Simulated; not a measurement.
# Ca2Se: candidate structures, part 2 of 4

2 trial structures of Ca2Se are relaxed, then compared.

DFT PBE, scalar-relativistic, plane waves, PAW. Earlier steps stand in the parts before.

### 5 Relaxation repeated from the new cell (candidate A)

File input.yaml:

```yaml
crystal:
  lattice:
    - [0.0, 3.522380068, 3.522380068]
    - [3.522380068, 0.0, 3.522380068]
    - [3.522380068, 3.522380068, 0.0]
  atoms:
    - { symbol: Ca, position: [0.25, 0.25, 0.25] }
    - { symbol: Ca, position: [0.75, 0.75, 0.75] }
    - { symbol: Se, position: [0.0, 0.0, 0.0] }
basis:
  ecutwfc: 420
kpoints:
  mp_grid: { grid: [12, 12, 12] }
hamiltonian:
  xc: pbe
scf:
  occupations: { method: gaussian, width: 0.1 }
output:
  forces: true
  stress: true
  eigenvalues: true
relax:
  adjacent_minimum: "off"
  f_tol: 0.01
  max_steps: 80
  cell: { stress_tol: 0.05 }
```

Launch:

```sh
> dft run input.yaml --threads 1 --pin off --max-ram 2560MiB --backend cpu --events-out ev --progress --plain --runs-dir out
```

Output, cut to the lines that bear on the results:

```text
Warning: RAYON_NUM_THREADS=1 ignored (pool sized by the plan → 1); use --threads N
[...]
Pseudopotentials: kind: paw
Pseudopotential: Ca, paw, valence charge 10, recommended cutoff 420 eV (normal), Ca.paw
Pseudopotential: Se, paw, valence charge 16, recommended cutoff 420 eV (normal), Se.paw
Functional definition: PBE
[...]
Crystal: 3 atoms, lattice volume = 87.405 Å³
[...]
  F+E_penalty+E_count = -9105.65031714 eV   max|allowed force component| = 4.626e-18 eV/Å   (the final SCF, on the basis selected at the relaxed cell)
  cell:  # Å, volume = 87.4055 Å³
    - [0.0, 3.522380068, 3.522380068]
    - [3.522380068, 0.0, 3.522380068]
    - [3.522380068, 3.522380068, 0.0]
  atoms:
    - { symbol: Ca, position: [0.24999999999999997, 0.24999999999999997, 0.24999999999999997] }
    - { symbol: Ca, position: [0.7499999999999999, 0.7499999999999999, 0.7499999999999999] }
    - { symbol: Se, position: [0.0, 0.0, 0.0] }
```

Wall time 8.2 s (1 thread of Intel Xeon 6975P-C (Granite Rapids), shared host); peak memory 0.48 GiB.

The steps of the relaxation:

| step | E - E(step 1) (eV/cell) | largest force component (eV/Å) | pressure (GPa) | volume (Å³) |
| --- | --- | --- | --- | --- |
| 1 | 0.0000 | 0.0000 | 0.03 | 87.41 |
| 2 | 0.0000 | 0.0000 | 0.03 | 87.41 |

Step 1 is the start. Step 2 repeats the geometry before it on a plane-wave basis chosen anew for that cell, so its energy need not be comparable with the rows above.

Lengths and angles in the start's conventional setting:

|  | before | after | change |
| --- | --- | --- | --- |
| a (Å) | 7.045 | 7.045 | 0.0 % |
| b (Å) | 7.045 | 7.045 | 0.0 % |
| c (Å) | 7.045 | 7.045 | 0.0 % |
| volume (Å³/atom) | 29.14 | 29.14 | 0.0 % |
| shortest distance (Å) | 3.050 | 3.050 | 0.0 % |
| space group (0.01 Å) | Fm-3m | Fm-3m | same |

Forces and stress were held to the start's 48 operations: a distortion of lower symmetry was not tested.

### 6 Candidate B: MoSi2 (C11b) type (I4/mmm, No. 139)

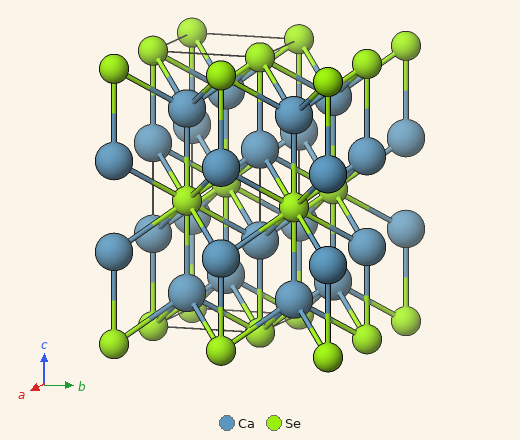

The start of candidate B, seen slightly off an axis (calcium blue, selenium green); 2×2×1 cells, with atoms on the faces drawn twice.

```
CELL_PARAMETERS angstrom
-2.00951 2.00951 4.92958
2.00951 -2.00951 4.92958
2.00951 2.00951 -4.92958
ATOMIC_POSITIONS crystal
Ca 0.66500 0.66500 0.00000
Ca 0.33500 0.33500 0.00000
Se 0.00000 0.00000 0.00000
```

### 7 A first look at the start (candidate B)

File input.yaml:

```yaml
crystal:
  lattice:
    - [-2.0095116065, 2.0095116065, 4.9295831597]
    - [2.0095116065, -2.0095116065, 4.9295831597]
    - [2.0095116065, 2.0095116065, -4.9295831597]
  atoms:
    - { symbol: Ca, position: [0.665, 0.665, 0.0] }
    - { symbol: Ca, position: [0.335, 0.335, 0.0] }
    - { symbol: Se, position: [0.0, 0.0, 0.0] }
basis:
  ecutwfc: 420
kpoints:
  mp_grid: { grid: [6, 6, 6] }
hamiltonian:
  xc: pbe
scf:
  occupations: { method: gaussian, width: 0.1 }
  lower_state_search: "off"
output:
  forces: true
  stress: true
  eigenvalues: true
```

Launch:

```sh
> dft run input.yaml --threads 1 --pin off --max-ram 2560MiB --backend cpu --events-out ev --progress --plain --runs-dir out
```

Output, cut to the lines that bear on the results:

```text
[...]
SCF converged after 8 iterations
Free energy (F): -9105.029072 eV
[...]
E sigma→0 (E₀):  -9105.020208 eV
Entropy (-TS):   -0.017727 eV (-5.909 meV/atom)
Fermi energy:    9.105064 eV
[...]
--- Forces (eV/Å), atoms counted from 1 ---
  atom   1  Ca     0.00000000    -0.00000000    -0.68269912
  atom   2  Ca    -0.00000000    -0.00000000     0.68269912
  atom   3  Se     0.00000000     0.00000000    -0.00000000
[...]
--- Stress (GPa, compression-positive) ---
        0.770796       0.000000      -0.000000
        0.000000       0.770796      -0.000000
       -0.000000       0.000000       3.982589
  P = ⅓ Tr σ = 1.8414 GPa (18.414 kbar)
--- Band table (eV; the first three rows and the last of 30) ---
[... band rows left out ...]
[...]
```

Wall time 1.6 s (1 thread of Intel Xeon 6975P-C (Granite Rapids), shared host); peak memory 0.39 GiB.

Read-out: pressure 1.8 GPa, largest force 0.68 eV/Å, gap on this mesh none (metal). With stress or forces this large, a rough relaxation on a coarse mesh goes ahead of the careful one.

(Part 2 of 4 ends here.)
